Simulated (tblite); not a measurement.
# Run report: C3H5NO2S, molecular dynamics

The run: molecular dynamics of C3H5NO2S ((methylsulfonyl)acetonitrile), SMILES CS(=O)(=O)CC#N. Method and program: GFN1-xTB Langevin dynamics, gas phase (tblite 0.8.0).

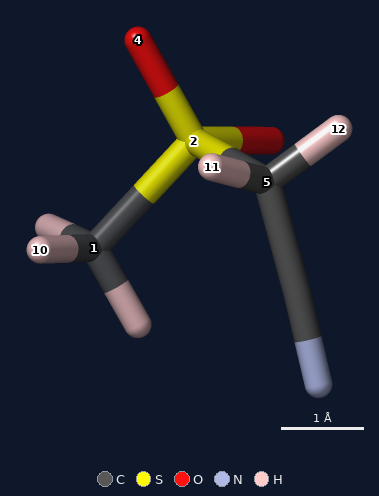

The structure as given in the input (stick view, seen at a tilt; atoms are numbered from 1 in the order of the input). Bond lengths as drawn: C–C 1.42 Å, C–H 1.08 to 1.09 Å, C–N 1.14 Å, C–S 1.81 to 1.85 Å and O–S 1.43 Å.

## Key numbers

- outcome: finished
- mean temperature over the second half: 382 K
- trajectory: 25 frames kept, 12600 fs
- hardware: 1 CPU thread, shared host
- wall time: 43 s
- peak memory: 0.48 GiB

## Input
```
{"job": {"dt": 1.5, "steps": 8000, "equilibration": 400, "friction": 0.005, "h_mass": 4.0, "method": "GFN1-xTB", "temperature": 400, "xc": "GFN1-xTB", "basis": "xTB", "kind": "md"}, "charge": 0, "multiplicity": 1}
C      1.498934    -0.052370    -0.363940
S      0.228640    -0.454589     0.857913
O     -0.050406    -1.856909     0.817082
O      0.582030     0.134598     2.116667
C     -1.274220     0.448711     0.265327
C     -1.443912     0.186832    -1.121858
N     -1.534765    -0.026547    -2.242031
H      2.406738    -0.559198    -0.060085
H      1.166617    -0.412647    -1.328788
H      1.646091     1.019669    -0.363093
H     -1.113512     1.504874     0.467992
H     -2.107442     0.064833     0.850706
```

The first line tells a small driver script what to run in tblite; the rest is the geometry in Å.

Launched with:
```bash
OMP_NUM_THREADS=1 python <driver script> task.json out
```

## Log
```
t/fs     T/K   E - E0/eV
     0.0    304.0     0.0421
   525.0    558.8     0.4963
  1050.0    226.2     0.6583
  1575.0    270.4     0.8193
  2100.0    453.6     0.5173
  2625.0    493.3     0.4830
  3150.0    390.1     0.8203
  3675.0    529.6     0.6478
  4200.0    545.7     0.5788
  4725.0    575.2     0.6453
  5250.0    372.1     0.4150
  5775.0    318.2     0.5480
  6300.0    368.1     0.6634
  6825.0    557.1     0.4671
  7350.0    269.2     0.8479
  7875.0    401.9     0.5750
  8400.0    607.8     0.5937
  8925.0    375.6     0.5493
  9450.0    393.6     0.5741
  9975.0    315.4     0.2565
 10500.0    366.9     0.5387
 11025.0    210.9     0.5126
 11550.0    358.2     0.6138
 12075.0    405.0     0.4659
 12600.0    334.1     0.4998
```

## Trajectory as extended XYZ (Å, eV, eV/Å), 8 of the 25 frames kept, from step=0 to step=8400
```
12
Properties=species:S:1:pos:R:3:forces:R:3 step=0 time_fs=0.0 energy=-685.75005 temperature=304.0
C     1.4989   -0.0524   -0.3639   -0.2330  -0.1830   0.3530
S     0.2286   -0.4546    0.8579   -0.2200   0.7320  -0.6200
O    -0.0504   -1.8569    0.8171   -0.1010  -0.5560  -0.2140
O     0.5820    0.1346    2.1167    0.2240   0.3370   0.3760
C    -1.2742    0.4487    0.2653    0.4720  -0.2560   0.6750
C    -1.4439    0.1868   -1.1219   -0.0770   0.0020  -0.2440
N    -1.5348   -0.0265   -2.2420   -0.0510  -0.0890  -0.5100
H     2.4067   -0.5592   -0.0601    0.0520  -0.0760   0.0760
H     1.1666   -0.4126   -1.3288   -0.0520  -0.0190  -0.0720
H     1.6461    1.0197   -0.3631   -0.0360   0.0900   0.0060
H    -1.1135    1.5049    0.4680    0.0240   0.0390   0.0660
H    -2.1074    0.0648    0.8507   -0.0030  -0.0200   0.1070
12
Properties=species:S:1:pos:R:3:forces:R:3 step=1050 time_fs=1575.0 energy=-684.97285 temperature=270.4
C     3.2071   -2.4404    1.7550   -1.8180  -2.1600   0.1830
S     3.1504   -0.7511    2.1103    1.2600   1.8560   3.8710
O     3.2722   -0.4453    3.5752    0.0780  -1.1750  -2.7820
O     4.1660   -0.2285    1.2235   -0.5020   0.3700   0.0160
C     1.5428   -0.1368    1.7776   -2.1840  -0.6900  -2.3600
C     1.2355    1.1805    2.2669   -0.3480   1.5010   0.8300
N     0.9078    2.2401    2.5984    0.4520  -1.3030  -0.3840
H     3.8864   -2.8794    2.4684    1.0230  -0.0060  -0.5770
H     2.3075   -3.0552    1.9707   -0.1500   0.9180   0.1530
H     3.2783   -2.5282    0.6714    0.9840  -0.1130   0.2890
H     0.7424   -0.9066    2.1079    1.3550   1.1590  -0.3980
H     1.5039   -0.0361    0.6399   -0.1510  -0.3590   1.1590
12
Properties=species:S:1:pos:R:3:forces:R:3 step=2450 time_fs=3675.0 energy=-685.14434 temperature=529.6
C     5.5143   -1.3107    2.6591    0.4650   0.3000  -1.4400
S     3.8353   -1.2407    3.3221    1.8110   1.4530  -3.7210
O     3.0758   -2.0013    2.3597   -0.4690  -0.1900   0.7930
O     3.8109   -1.3872    4.7165   -0.3520  -1.0020   2.4790
C     3.4856    0.5200    3.0358   -1.4480   0.4500   1.2110
C     4.3192    1.0492    1.9769   -0.9360  -0.2740  -1.2570
N     4.8310    1.2641    0.9616   -0.1080   0.1670   1.0830
H     5.4816   -1.0981    1.5408   -0.3690  -0.9820   1.2920
H     6.1660   -0.5061    2.9605   -0.1060   0.3030   0.8930
H     6.0046   -2.2462    2.9041   -0.2480  -0.1890  -0.1470
H     3.6180    1.0588    3.9941    0.4380  -0.3290  -0.3230
H     2.3480    0.5161    2.9708    1.3230   0.2940  -0.8630
12
Properties=species:S:1:pos:R:3:forces:R:3 step=3500 time_fs=5250.0 energy=-685.37709 temperature=372.1
C     5.2761   -0.7840    2.3887    1.1850  -0.8720  -2.0160
S     5.0920   -0.8831    4.1261    1.1690   0.7380  -0.5200
O     4.3771    0.3385    4.4222   -0.0070  -0.4960   0.9320
O     4.6315   -2.2130    4.4510   -0.3490   0.4290   0.2330
C     6.8483   -0.8667    4.7755   -0.9960  -0.6510  -0.7240
C     7.7560   -0.0289    4.0635   -1.9090  -0.8150   1.4630
N     8.5140    0.5657    3.4813    2.0270   1.6560  -1.6170
H     5.6689    0.1784    1.9578   -0.7250  -0.7970   0.9030
H     5.9997   -1.5778    2.0723   -0.5120   0.5450   0.2880
H     4.3081   -1.0846    1.9785    0.0960   0.4030  -0.0230
H     7.1967   -1.8736    4.5089   -0.3010  -0.0820   0.6980
H     6.7098   -0.6588    5.8221    0.3220  -0.0580   0.3830
12
Properties=species:S:1:pos:R:3:forces:R:3 step=4900 time_fs=7350.0 energy=-684.94423 temperature=269.2
C     8.3642   -5.5082    6.2532    0.3060   0.0010   2.5530
S     7.8917   -3.8392    6.2647   -2.3230   0.9660  -2.8610
O     6.5357   -3.8393    6.7787    0.1540   0.2620  -0.5410
O     8.8340   -3.0053    6.9244    1.2010   0.4230   0.5420
C     7.9845   -3.1938    4.3445   -1.4170   0.2770   0.8520
C     8.2191   -4.2513    3.3698    1.1120  -1.6900   0.0360
N     8.5252   -5.2149    2.7746   -0.8930   2.3440   1.1670
H     8.4193   -5.5308    7.4008    0.6390  -0.7870  -1.5990
H     7.6486   -6.2361    5.9296   -0.5290   0.1260  -0.3410
H     9.2612   -5.5209    5.6870    0.9600  -0.5090   0.0260
H     8.7138   -2.3621    4.4000   -0.0970  -0.7900  -0.1450
H     6.9801   -2.7064    4.1594    0.8860  -0.6230   0.3120
12
Properties=species:S:1:pos:R:3:forces:R:3 step=5950 time_fs=8925.0 energy=-685.24277 temperature=375.6
C     9.3280   -6.5411    5.6312    0.6750  -1.4970  -0.9370
S     9.9020   -5.2851    6.6718   -2.0560   1.8900  -0.0140
O     8.9338   -4.8227    7.6330   -0.2880  -0.5810   0.4300
O    11.1313   -5.8234    7.1110    2.1700   0.1420   0.7990
C    10.0000   -3.7794    5.6126    1.5980  -0.0710  -0.5950
C     9.0374   -3.7582    4.5430   -1.6150  -0.4810  -1.9800
N     8.3423   -3.8394    3.6053    1.4270   0.3020   2.1270
H     8.6503   -7.1748    6.1369   -0.8270  -0.4850   0.8660
H     8.8245   -6.1511    4.7795   -0.1700   0.2870  -0.7720
H    10.2005   -7.1974    5.3776   -0.7020   0.8500  -0.0630
H    10.9815   -3.9683    5.1317   -0.1940   0.5760   0.1440
H    10.0062   -2.8175    6.1708   -0.0170  -0.9310  -0.0050
12
Properties=species:S:1:pos:R:3:forces:R:3 step=7350 time_fs=11025.0 energy=-685.27954 temperature=210.9
C     8.7434   -5.6452    3.8775   -0.8600  -0.6590  -1.3090
S     9.4640   -6.4327    5.2942   -0.8210   1.3180   0.1590
O     8.3571   -6.3782    6.2245    0.2710  -0.6040   0.3990
O    10.1504   -7.6539    4.9839   -0.1310  -0.2580  -0.1900
C    10.7009   -5.2773    5.9448    0.2940   1.1870  -4.6530
C    10.9778   -4.1607    4.9395   -0.3270  -0.9060   0.8880
N    11.2414   -3.3739    4.1404   -0.2430  -0.5070   0.6010
H     9.5112   -5.3764    3.1670    0.1600   0.1430  -0.1040
H     8.0995   -6.4228    3.4081    0.4270   0.3990   0.2960
H     8.0791   -4.7933    4.1019    0.6580  -0.4280   0.3480
H    11.5948   -5.8167    5.9598    1.3620  -0.8780   0.6940
H    10.2543   -4.9718    6.7966   -0.7900   1.1920   2.8720
12
Properties=species:S:1:pos:R:3:forces:R:3 step=8400 time_fs=12600.0 energy=-685.29229 temperature=334.1
C     8.2358   -5.3185    1.3981    0.2660  -1.6010  -0.2410
S     8.4856   -6.3683    2.7704    1.7890   0.6040   2.0930
O     7.3130   -7.1263    3.0753   -0.5530  -1.0310  -0.5270
O     9.7969   -6.9587    2.5466   -0.7120  -0.2060   0.2020
C     8.5830   -5.3648    4.3469   -0.9290  -0.3890  -0.5820
C     7.3347   -4.6294    4.2965   -1.9960   2.1040  -0.6440
N     6.3915   -3.9654    4.0785    2.3340  -1.7870   0.7120
H     7.3456   -4.7861    1.6123   -0.9600   0.2390  -0.5960
H     9.0771   -4.6818    1.4072    0.8630   0.7250  -0.3470
H     8.3242   -6.1253    0.6318   -0.6350   1.2660   0.0180
H     9.4448   -4.7179    4.4180    0.2260  -0.0260  -0.0540
H     8.5241   -6.1273    5.1268    0.3070   0.1020  -0.0340
```

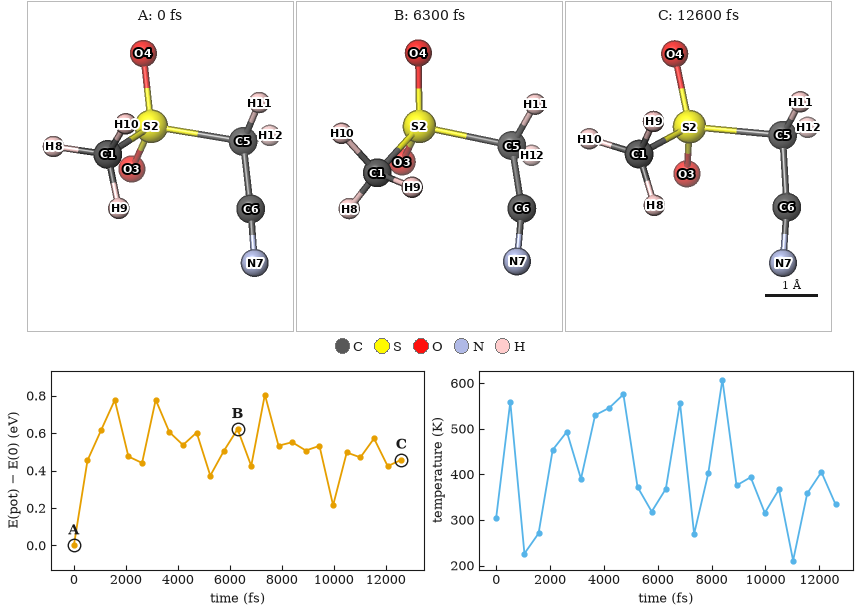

Frames of the molecular dynamics (ball-and-stick, seen at a tilt) above the curves, on which the letters mark them. The trajectory kept here has 25 frames over 12600 fs. The temperature starts at 304 K, ranges from 211 to 608 K and averages 382 K over the second half. The potential energy ends 0.458 eV above its first value. After an unweighted best fit of the last frame on the first, the root-mean-square displacement is 0.91 Å, and H9 has moved furthest (1.80 Å).

Hardware used: one thread of Arm Neoverse V2. The machine was shared with other jobs.
